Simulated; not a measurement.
## GaH$_{3}$: molecular dynamics (part 1 of 5)

- system: GaH$_{3}$
- method: RKS PBE-D4/def2-TZVP

It belongs to a series of runs on one base structure; here: dynamics from the highest image of the converged band. Figures and captions count atoms from 1; the log counts them from 0 in places.

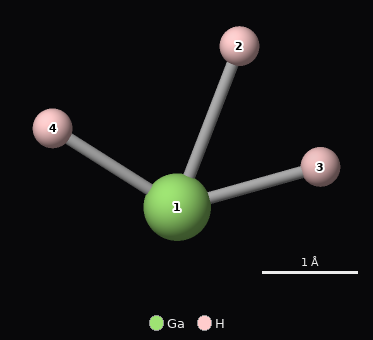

**Figure 1.** The starting structure (ball-and-stick view, seen on its broad side; atoms are numbered from 1 in the order of the input). Sticks mark near contacts.

## Key numbers

| quantity | value |
| --- | --- |
| outcome | finished |
| mean temperature over the second half | 3952 K |
| trajectory | 200 steps, 100 fs |
| ensemble | nve |
| temperature in the input | 100.0 K |
| time step | 0.5 fs |
| potential energy (last step) | −52416.7847 eV |
| mean-field energy (last step) | −52416.7504 eV |
| largest force (length of the vector) (last step) | 2.831 eV/Å |
| hardware | 1 thread of Intel Xeon @ 2.50GHz (Skylake/Cascade Lake), 32 GiB of memory available, shared host |
| wall time | 2.7 min |
| peak memory | 0.12 GiB |

## Notes

So short a trajectory is not equilibrated.

## Input
```yaml
crystal:
  periodic: [false, false, false]
  atoms:
    - { symbol: Ga, position_ang: [0.39476, 0.001079, -0.54428] }
    - { symbol: H, position_ang: [0.555119, -0.001361, 1.276197] }
    - { symbol: H, position_ang: [1.731723, 0.000761, 0.27173] }
    - { symbol: H, position_ang: [-1.103, -0.000479, -0.092147] }
basis:
  gaussian: { orbitals: def2-TZVP }
hamiltonian:
  xc: pbe
  dispersion: d4
md:
  timestep: 0.5
  n_steps: 200
  ensemble: nve
  temperature: 100.0
  initial_velocities: maxwell_boltzmann
  seed: 8712
```

Run as:
```bash
dft run input.yaml --threads 1 --pin off --max-ram 2048MiB --backend cpu --events-out ev --progress --plain --runs-dir out
```

## What the program printed
```
Engine: dft, x86_64-unknown-linux-gnu
Functional definition: PBE
  parameter kappa = 0.804
  parameter beta = 0.06672455060314922
  exchange = pbe_x(kappa = kappa, mu = beta*pi^2/3)
  correlation = pbe_c(beta = beta)
500 factors; their error is unknown
mean field evaluation 1: about -52412.7247 eV, gradient 3.8e1 eV
mean field evaluation 2: about -52406.1707 eV, gradient 6.3e1 eV
mean field evaluation 4: about -52415.4394 eV, gradient 4.3e0 eV
mean field evaluation 8: about -52415.5440 eV, gradient 1.9e-1 eV
mean field evaluation 16: about -52415.5319 eV, gradient 6.0e-5 eV
mean field -52415.53189782 eV, -1926.2352687215 hartree, gradient 6.0e-5 eV, S^2 0.000000; 0 other end points of the search recorded, 0 dependent functions left out
the calculation of the forces begins
reference -52415.53193016 eV, -1926.2352699097 hartree; 17, 17 occupied and 49, 49 virtual orbitals, 500 factors
md step     0: t =     0.00 fs  T =   100.0 K  F+E_penalty+E_count = -52415.56778699 eV  E_kin = 0.025852 eV  conserved = -52415.54193499 eV  (24 SCF iters)
these checks for a lower state are left out or cut short: starts, cluster_reference, orbital_swaps, neighbouring_geometries, increment
500 factors; their error is unknown
mean field -52415.53168307 eV, -1926.2352608296 hartree, gradient 4.8e-6 eV, S^2 0.000000; 0 other end points of the search recorded, 0 dependent functions left out
the calculation of the forces begins
reference -52415.53171541 eV, -1926.2352620180 hartree; 17, 17 occupied and 49, 49 virtual orbitals, 500 factors
md step     1: t =     0.50 fs  T =    98.7 K  F+E_penalty+E_count = -52415.56744538 eV  E_kin = 0.025511 eV  conserved = -52415.54193438 eV  (28 SCF iters)
[... from here on the SCF iterations and repeated set-up lines of each step are left out, up to the last step ...]
md step     2: t =     1.00 fs  T =    95.6 K  F+E_penalty+E_count = -52415.56664168 eV  E_kin = 0.024710 eV  conserved = -52415.54193119 eV  (28 SCF iters)
md step     3: t =     1.50 fs  T =    90.9 K  F+E_penalty+E_count = -52415.56542985 eV  E_kin = 0.023504 eV  conserved = -52415.54192581 eV  (29 SCF iters)
md step     4: t =     2.00 fs  T =    85.0 K  F+E_penalty+E_count = -52415.56389872 eV  E_kin = 0.021980 eV  conserved = -52415.54191877 eV  (29 SCF iters)
md step     5: t =     2.50 fs  T =    78.3 K  F+E_penalty+E_count = -52415.56216313 eV  E_kin = 0.020252 eV  conserved = -52415.54191077 eV  (28 SCF iters)
md step     6: t =     3.00 fs  T =    71.4 K  F+E_penalty+E_count = -52415.56035288 eV  E_kin = 0.018450 eV  conserved = -52415.54190257 eV  (28 SCF iters)
md step     7: t =     3.50 fs  T =    64.6 K  F+E_penalty+E_count = -52415.55860059 eV  E_kin = 0.016706 eV  conserved = -52415.54189491 eV  (22 SCF iters)
md step     8: t =     4.00 fs  T =    58.6 K  F+E_penalty+E_count = -52415.55702981 eV  E_kin = 0.015141 eV  conserved = -52415.54188846 eV  (22 SCF iters)
md step     9: t =     4.50 fs  T =    53.6 K  F+E_penalty+E_count = -52415.55574435 eV  E_kin = 0.013861 eV  conserved = -52415.54188376 eV  (22 SCF iters)
md step    10: t =     5.00 fs  T =    50.0 K  F+E_penalty+E_count = -52415.55481995 eV  E_kin = 0.012939 eV  conserved = -52415.54188114 eV  (22 SCF iters)
md step    11: t =     5.50 fs  T =    48.0 K  F+E_penalty+E_count = -52415.55429877 eV  E_kin = 0.012418 eV  conserved = -52415.54188072 eV  (21 SCF iters)
md step    12: t =     6.00 fs  T =    47.6 K  F+E_penalty+E_count = -52415.55418762 eV  E_kin = 0.012305 eV  conserved = -52415.54188241 eV  (22 SCF iters)
md step    13: t =     6.50 fs  T =    48.6 K  F+E_penalty+E_count = -52415.55445992 eV  E_kin = 0.012574 eV  conserved = -52415.54188583 eV  (22 SCF iters)
md step    14: t =     7.00 fs  T =    50.9 K  F+E_penalty+E_count = -52415.55506139 eV  E_kin = 0.013171 eV  conserved = -52415.54189045 eV  (22 SCF iters)
md step    15: t =     7.50 fs  T =    54.2 K  F+E_penalty+E_count = -52415.55591903 eV  E_kin = 0.014023 eV  conserved = -52415.54189553 eV  (22 SCF iters)
md step    16: t =     8.00 fs  T =    58.2 K  F+E_penalty+E_count = -52415.55695246 eV  E_kin = 0.015052 eV  conserved = -52415.54190030 eV  (29 SCF iters)
md step    17: t =     8.50 fs  T =    62.6 K  F+E_penalty+E_count = -52415.55808646 eV  E_kin = 0.016182 eV  conserved = -52415.54190398 eV  (29 SCF iters)
md step    18: t =     9.00 fs  T =    67.1 K  F+E_penalty+E_count = -52415.55926314 eV  E_kin = 0.017357 eV  conserved = -52415.54190591 eV  (28 SCF iters)
md step    19: t =     9.50 fs  T =    71.7 K  F+E_penalty+E_count = -52415.56045217 eV  E_kin = 0.018547 eV  conserved = -52415.54190565 eV  (24 SCF iters)
md step    20: t =    10.00 fs  T =    76.4 K  F+E_penalty+E_count = -52415.56165780 eV  E_kin = 0.019755 eV  conserved = -52415.54190303 eV  (28 SCF iters)
md step    21: t =    10.50 fs  T =    81.3 K  F+E_penalty+E_count = -52415.56292149 eV  E_kin = 0.021023 eV  conserved = -52415.54189818 eV  (28 SCF iters)
md step    22: t =    11.00 fs  T =    86.8 K  F+E_penalty+E_count = -52415.56431994 eV  E_kin = 0.022428 eV  conserved = -52415.54189148 eV  (28 SCF iters)
md step    23: t =    11.50 fs  T =    93.1 K  F+E_penalty+E_count = -52415.56595903 eV  E_kin = 0.024076 eV  conserved = -52415.54188349 eV  (28 SCF iters)
md step    24: t =    12.00 fs  T =   100.9 K  F+E_penalty+E_count = -52415.56796496 eV  E_kin = 0.026090 eV  conserved = -52415.54187487 eV  (28 SCF iters)
md step    25: t =    12.50 fs  T =   110.7 K  F+E_penalty+E_count = -52415.57047458 eV  E_kin = 0.028608 eV  conserved = -52415.54186616 eV  (27 SCF iters)
md step    26: t =    13.00 fs  T =   122.9 K  F+E_penalty+E_count = -52415.57362718 eV  E_kin = 0.031770 eV  conserved = -52415.54185766 eV  (27 SCF iters)
md step    27: t =    13.50 fs  T =   138.1 K  F+E_penalty+E_count = -52415.57755994 eV  E_kin = 0.035711 eV  conserved = -52415.54184938 eV  (27 SCF iters)
md step    28: t =    14.00 fs  T =   156.9 K  F+E_penalty+E_count = -52415.58240834 eV  E_kin = 0.040567 eV  conserved = -52415.54184095 eV  (27 SCF iters)
md step    29: t =    14.50 fs  T =   179.8 K  F+E_penalty+E_count = -52415.58831214 eV  E_kin = 0.046480 eV  conserved = -52415.54183171 eV  (27 SCF iters)
md step    30: t =    15.00 fs  T =   207.4 K  F+E_penalty+E_count = -52415.59542634 eV  E_kin = 0.053606 eV  conserved = -52415.54182077 eV  (27 SCF iters)
md step    31: t =    15.50 fs  T =   240.3 K  F+E_penalty+E_count = -52415.60393539 eV  E_kin = 0.062128 eV  conserved = -52415.54180718 eV  (27 SCF iters)
md step    32: t =    16.00 fs  T =   279.6 K  F+E_penalty+E_count = -52415.61406873 eV  E_kin = 0.072279 eV  conserved = -52415.54179007 eV  (27 SCF iters)
md step    33: t =    16.50 fs  T =   326.3 K  F+E_penalty+E_count = -52415.62611494 eV  E_kin = 0.084346 eV  conserved = -52415.54176876 eV  (24 SCF iters)
md step    34: t =    17.00 fs  T =   381.7 K  F+E_penalty+E_count = -52415.64043269 eV  E_kin = 0.098690 eV  conserved = -52415.54174293 eV  (24 SCF iters)
md step    35: t =    17.50 fs  T =   447.7 K  F+E_penalty+E_count = -52415.65745660 eV  E_kin = 0.115744 eV  conserved = -52415.54171270 eV  (24 SCF iters)
md step    36: t =    18.00 fs  T =   526.1 K  F+E_penalty+E_count = -52415.67769707 eV  E_kin = 0.136018 eV  conserved = -52415.54167858 eV  (24 SCF iters)
md step    37: t =    18.50 fs  T =   619.3 K  F+E_penalty+E_count = -52415.70173398 eV  E_kin = 0.160092 eV  conserved = -52415.54164165 eV  (23 SCF iters, 3 dispersion substeps)
md step    38: t =    19.00 fs  T =   729.5 K  F+E_penalty+E_count = -52415.73020326 eV  E_kin = 0.188600 eV  conserved = -52415.54160322 eV  (26 SCF iters, 3 dispersion substeps)
md step    39: t =    19.50 fs  T =   859.6 K  F+E_penalty+E_count = -52415.76377781 eV  E_kin = 0.222213 eV  conserved = -52415.54156511 eV  (23 SCF iters, 3 dispersion substeps)
md step    40: t =    20.00 fs  T =  1012.0 K  F+E_penalty+E_count = -52415.80314188 eV  E_kin = 0.261612 eV  conserved = -52415.54152958 eV  (23 SCF iters, 3 dispersion substeps)
md step    41: t =    20.50 fs  T =  1189.3 K  F+E_penalty+E_count = -52415.84895894 eV  E_kin = 0.307460 eV  conserved = -52415.54149921 eV  (24 SCF iters, 3 dispersion substeps)
md step    42: t =    21.00 fs  T =  1393.9 K  F+E_penalty+E_count = -52415.90183361 eV  E_kin = 0.360356 eV  conserved = -52415.54147755 eV  (24 SCF iters, 3 dispersion substeps)
md step    43: t =    21.50 fs  T =  1627.7 K  F+E_penalty+E_count = -52415.96226513 eV  E_kin = 0.420797 eV  conserved = -52415.54146818 eV  (24 SCF iters, 3 dispersion substeps)
md step    44: t =    22.00 fs  T =  1892.0 K  F+E_penalty+E_count = -52416.03059552 eV  E_kin = 0.489120 eV  conserved = -52415.54147537 eV  (24 SCF iters, 3 dispersion substeps)
md step    45: t =    22.50 fs  T =  2187.2 K  F+E_penalty+E_count = -52416.10695099 eV  E_kin = 0.565447 eV  conserved = -52415.54150361 eV  (24 SCF iters, 3 dispersion substeps)
md step    46: t =    23.00 fs  T =  2512.9 K  F+E_penalty+E_count = -52416.19118074 eV  E_kin = 0.649624 eV  conserved = -52415.54155713 eV  (24 SCF iters, 3 dispersion substeps)
md step    47: t =    23.50 fs  T =  2866.9 K  F+E_penalty+E_count = -52416.28279890 eV  E_kin = 0.741159 eV  conserved = -52415.54163961 eV  (24 SCF iters, 3 dispersion substeps)
md step    48: t =    24.00 fs  T =  3246.1 K  F+E_penalty+E_count = -52416.38093527 eV  E_kin = 0.839182 eV  conserved = -52415.54175301 eV  (24 SCF iters, 3 dispersion substeps)
md step    49: t =    24.50 fs  T =  3645.4 K  F+E_penalty+E_count = -52416.48430658 eV  E_kin = 0.942410 eV  conserved = -52415.54189686 eV  (24 SCF iters, 3 dispersion substeps)
md step    50: t =    25.00 fs  T =  4058.3 K  F+E_penalty+E_count = -52416.59122223 eV  E_kin = 1.049155 eV  conserved = -52415.54206681 eV  (21 SCF iters, 3 dispersion substeps)
md step    51: t =    25.50 fs  T =  4477.0 K  F+E_penalty+E_count = -52416.69963841 eV  E_kin = 1.157383 eV  conserved = -52415.54225585 eV  (22 SCF iters, 3 dispersion substeps)
md step    52: t =    26.00 fs  T =  4892.5 K  F+E_penalty+E_count = -52416.80725188 eV  E_kin = 1.264797 eV  conserved = -52415.54245515 eV  (21 SCF iters, 3 dispersion substeps)
md step    53: t =    26.50 fs  T =  5295.4 K  F+E_penalty+E_count = -52416.91162411 eV  E_kin = 1.368970 eV  conserved = -52415.54265436 eV  (21 SCF iters, 3 dispersion substeps)
md step    54: t =    27.00 fs  T =  5676.5 K  F+E_penalty+E_count = -52417.01033089 eV  E_kin = 1.467489 eV  conserved = -52415.54284233 eV  (21 SCF iters, 3 dispersion substeps)
md step    55: t =    27.50 fs  T =  6027.1 K  F+E_penalty+E_count = -52417.10112841 eV  E_kin = 1.558121 eV  conserved = -52415.54300767 eV  (21 SCF iters, 3 dispersion substeps)
md step    56: t =    28.00 fs  T =  6339.9 K  F+E_penalty+E_count = -52417.18212390 eV  E_kin = 1.638984 eV  conserved = -52415.54313973 eV  (21 SCF iters, 3 dispersion substeps)
md step    57: t =    28.50 fs  T =  6609.6 K  F+E_penalty+E_count = -52417.25193206 eV  E_kin = 1.708701 eV  conserved = -52415.54323081 eV  (21 SCF iters, 3 dispersion substeps)
md step    58: t =    29.00 fs  T =  6833.1 K  F+E_penalty+E_count = -52417.30978326 eV  E_kin = 1.766505 eV  conserved = -52415.54327859 eV  (21 SCF iters, 3 dispersion substeps)
md step    59: t =    29.50 fs  T =  7010.1 K  F+E_penalty+E_count = -52417.35554599 eV  E_kin = 1.812258 eV  conserved = -52415.54328844 eV  (21 SCF iters, 3 dispersion substeps)
md step    60: t =    30.00 fs  T =  7142.0 K  F+E_penalty+E_count = -52417.38963446 eV  E_kin = 1.846362 eV  conserved = -52415.54327220 eV  (21 SCF iters, 3 dispersion substeps)
md step    61: t =    30.50 fs  T =  7231.8 K  F+E_penalty+E_count = -52417.41281120 eV  E_kin = 1.869564 eV  conserved = -52415.54324686 eV  (21 SCF iters, 3 dispersion substeps)
md step    62: t =    31.00 fs  T =  7282.6 K  F+E_penalty+E_count = -52417.42591573 eV  E_kin = 1.882685 eV  conserved = -52415.54323056 eV  (21 SCF iters, 3 dispersion substeps)
md step    63: t =    31.50 fs  T =  7296.7 K  F+E_penalty+E_count = -52417.42958656 eV  E_kin = 1.886351 eV  conserved = -52415.54323521 eV  (21 SCF iters, 3 dispersion substeps)
md step    64: t =    32.00 fs  T =  7275.3 K  F+E_penalty+E_count = -52417.42407304 eV  E_kin = 1.880809 eV  conserved = -52415.54326391 eV  (22 SCF iters, 3 dispersion substeps)
md step    65: t =    32.50 fs  T =  7217.5 K  F+E_penalty+E_count = -52417.40919007 eV  E_kin = 1.865881 eV  conserved = -52415.54330939 eV  (22 SCF iters, 3 dispersion substeps)
md step    66: t =    33.00 fs  T =  7121.6 K  F+E_penalty+E_count = -52417.38442676 eV  E_kin = 1.841068 eV  conserved = -52415.54335853 eV  (22 SCF iters, 3 dispersion substeps)
md step    67: t =    33.50 fs  T =  6985.0 K  F+E_penalty+E_count = -52417.34915374 eV  E_kin = 1.805757 eV  conserved = -52415.54339681 eV  (22 SCF iters, 3 dispersion substeps)
md step    68: t =    34.00 fs  T =  6805.8 K  F+E_penalty+E_count = -52417.30285700 eV  E_kin = 1.759444 eV  conserved = -52415.54341278 eV  (23 SCF iters, 3 dispersion substeps)
md step    69: t =    34.50 fs  T =  6583.4 K  F+E_penalty+E_count = -52417.24532871 eV  E_kin = 1.701928 eV  conserved = -52415.54340078 eV  (22 SCF iters, 3 dispersion substeps)
md step    70: t =    35.00 fs  T =  6318.3 K  F+E_penalty+E_count = -52417.17677182 eV  E_kin = 1.633411 eV  conserved = -52415.54336106 eV  (23 SCF iters, 3 dispersion substeps)
md step    71: t =    35.50 fs  T =  6013.1 K  F+E_penalty+E_count = -52417.09781405 eV  E_kin = 1.554516 eV  conserved = -52415.54329808 eV  (23 SCF iters, 3 dispersion substeps)
md step    72: t =    36.00 fs  T =  5671.7 K  F+E_penalty+E_count = -52417.00945505 eV  E_kin = 1.466237 eV  conserved = -52415.54321799 eV  (23 SCF iters, 3 dispersion substeps)
md step    73: t =    36.50 fs  T =  5298.9 K  F+E_penalty+E_count = -52416.91298490 eV  E_kin = 1.369859 eV  conserved = -52415.54312586 eV  (23 SCF iters, 3 dispersion substeps)
md step    74: t =    37.00 fs  T =  4900.5 K  F+E_penalty+E_count = -52416.80990853 eV  E_kin = 1.266884 eV  conserved = -52415.54302470 eV  (22 SCF iters, 3 dispersion substeps)
md step    75: t =    37.50 fs  T =  4483.1 K  F+E_penalty+E_count = -52416.70189712 eV  E_kin = 1.158983 eV  conserved = -52415.54291441 eV  (21 SCF iters, 3 dispersion substeps)
md step    76: t =    38.00 fs  T =  4053.8 K  F+E_penalty+E_count = -52416.59077692 eV  E_kin = 1.047984 eV  conserved = -52415.54279300 eV  (22 SCF iters, 3 dispersion substeps)
md step    77: t =    38.50 fs  T =  3620.2 K  F+E_penalty+E_count = -52416.47854256 eV  E_kin = 0.935884 eV  conserved = -52415.54265825 eV  (21 SCF iters, 3 dispersion substeps)
md step    78: t =    39.00 fs  T =  3190.7 K  F+E_penalty+E_count = -52416.36736783 eV  E_kin = 0.824856 eV  conserved = -52415.54251169 eV  (22 SCF iters, 3 dispersion substeps)
md step    79: t =    39.50 fs  T =  2774.3 K  F+E_penalty+E_count = -52416.25956996 eV  E_kin = 0.717210 eV  conserved = -52415.54235980 eV  (22 SCF iters, 3 dispersion substeps)
md step    80: t =    40.00 fs  T =  2380.1 K  F+E_penalty+E_count = -52416.15750680 eV  E_kin = 0.615292 eV  conserved = -52415.54221433 eV  (21 SCF iters, 3 dispersion substeps)
md step    81: t =    40.50 fs  T =  2016.6 K  F+E_penalty+E_count = -52416.06341044 eV  E_kin = 0.521320 eV  conserved = -52415.54209015 eV  (22 SCF iters, 3 dispersion substeps)
md step    82: t =    41.00 fs  T =  1691.1 K  F+E_penalty+E_count = -52415.97919183 eV  E_kin = 0.437193 eV  conserved = -52415.54199924 eV  (23 SCF iters, 3 dispersion substeps)
md step    83: t =    41.50 fs  T =  1409.4 K  F+E_penalty+E_count = -52415.90629310 eV  E_kin = 0.364348 eV  conserved = -52415.54194532 eV  (23 SCF iters, 3 dispersion substeps)
md step    84: t =    42.00 fs  T =  1175.0 K  F+E_penalty+E_count = -52415.84566743 eV  E_kin = 0.303748 eV  conserved = -52415.54191924 eV  (24 SCF iters, 3 dispersion substeps)
md step    85: t =    42.50 fs  T =   990.4 K  F+E_penalty+E_count = -52415.79793723 eV  E_kin = 0.256038 eV  conserved = -52415.54189957 eV  (25 SCF iters, 3 dispersion substeps)
md step    86: t =    43.00 fs  T =   858.2 K  F+E_penalty+E_count = -52415.76371975 eV  E_kin = 0.221862 eV  conserved = -52415.54185803 eV  (24 SCF iters, 3 dispersion substeps)
md step    87: t =    43.50 fs  T =   782.4 K  F+E_penalty+E_count = -52415.74404061 eV  E_kin = 0.202272 eV  conserved = -52415.54176821 eV  (25 SCF iters, 3 dispersion substeps)
md step    88: t =    44.00 fs  T =   770.1 K  F+E_penalty+E_count = -52415.74070392 eV  E_kin = 0.199087 eV  conserved = -52415.54161667 eV  (26 SCF iters, 3 dispersion substeps)
md step    89: t =    44.50 fs  T =   831.9 K  F+E_penalty+E_count = -52415.75646358 eV  E_kin = 0.215052 eV  conserved = -52415.54141136 eV  (25 SCF iters, 3 dispersion substeps)
md step    90: t =    45.00 fs  T =   981.3 K  F+E_penalty+E_count = -52415.79486294 eV  E_kin = 0.253675 eV  conserved = -52415.54118821 eV  (22 SCF iters, 3 dispersion substeps)
md step    91: t =    45.50 fs  T =  1232.6 K  F+E_penalty+E_count = -52415.85966032 eV  E_kin = 0.318651 eV  conserved = -52415.54100926 eV  (23 SCF iters, 3 dispersion substeps)
md step    92: t =    46.00 fs  T =  1597.2 K  F+E_penalty+E_count = -52415.95387023 eV  E_kin = 0.412919 eV  conserved = -52415.54095111 eV  (22 SCF iters, 3 dispersion substeps)
md step    93: t =    46.50 fs  T =  2079.2 K  F+E_penalty+E_count = -52416.07860097 eV  E_kin = 0.537519 eV  conserved = -52415.54108242 eV  (21 SCF iters, 3 dispersion substeps)
md step    94: t =    47.00 fs  T =  2671.3 K  F+E_penalty+E_count = -52416.23201471 eV  E_kin = 0.690572 eV  conserved = -52415.54144228 eV  (21 SCF iters, 3 dispersion substeps)
md step    95: t =    47.50 fs  T =  3352.6 K  F+E_penalty+E_count = -52416.40873674 eV  E_kin = 0.866713 eV  conserved = -52415.54202365 eV  (21 SCF iters, 3 dispersion substeps)
md step    96: t =    48.00 fs  T =  4089.5 K  F+E_penalty+E_count = -52416.59997522 eV  E_kin = 1.057214 eV  conserved = -52415.54276159 eV  (21 SCF iters, 3 dispersion substeps)
md step    97: t =    48.50 fs  T =  4838.7 K  F+E_penalty+E_count = -52416.79445459 eV  E_kin = 1.250899 eV  conserved = -52415.54355551 eV  (21 SCF iters, 3 dispersion substeps)
md step    98: t =    49.00 fs  T =  5553.4 K  F+E_penalty+E_count = -52416.97994423 eV  E_kin = 1.435661 eV  conserved = -52415.54428326 eV  (21 SCF iters, 3 dispersion substeps)
md step    99: t =    49.50 fs  T =  6189.9 K  F+E_penalty+E_count = -52417.14505922 eV  E_kin = 1.600217 eV  conserved = -52415.54484214 eV  (21 SCF iters, 3 dispersion substeps)
md step   100: t =    50.00 fs  T =  6713.7 K  F+E_penalty+E_count = -52417.28080911 eV  E_kin = 1.735632 eV  conserved = -52415.54517713 eV  (21 SCF iters, 3 dispersion substeps)
md step   101: t =    50.50 fs  T =  7102.8 K  F+E_penalty+E_count = -52417.38150315 eV  E_kin = 1.836221 eV  conserved = -52415.54528199 eV  (21 SCF iters, 3 dispersion substeps)
md step   102: t =    51.00 fs  T =  7348.5 K  F+E_penalty+E_count = -52417.44493279 eV  E_kin = 1.899747 eV  conserved = -52415.54518610 eV  (22 SCF iters, 3 dispersion substeps)
md step   103: t =    51.50 fs  T =  7454.2 K  F+E_penalty+E_count = -52417.47200642 eV  E_kin = 1.927070 eV  conserved = -52415.54493612 eV  (22 SCF iters, 3 dispersion substeps)
md step   104: t =    52.00 fs  T =  7432.7 K  F+E_penalty+E_count = -52417.46608169 eV  E_kin = 1.921497 eV  conserved = -52415.54458454 eV  (22 SCF iters, 3 dispersion substeps)
md step   105: t =    52.50 fs  T =  7303.1 K  F+E_penalty+E_count = -52417.43218307 eV  E_kin = 1.888002 eV  conserved = -52415.54418100 eV  (22 SCF iters, 3 dispersion substeps)
md step   106: t =    53.00 fs  T =  7088.3 K  F+E_penalty+E_count = -52417.37624155 eV  E_kin = 1.832475 eV  conserved = -52415.54376692 eV  (22 SCF iters, 3 dispersion substeps)
md step   107: t =    53.50 fs  T =  6812.1 K  F+E_penalty+E_count = -52417.30444232 eV  E_kin = 1.761069 eV  conserved = -52415.54337332 eV  (22 SCF iters, 3 dispersion substeps)
```
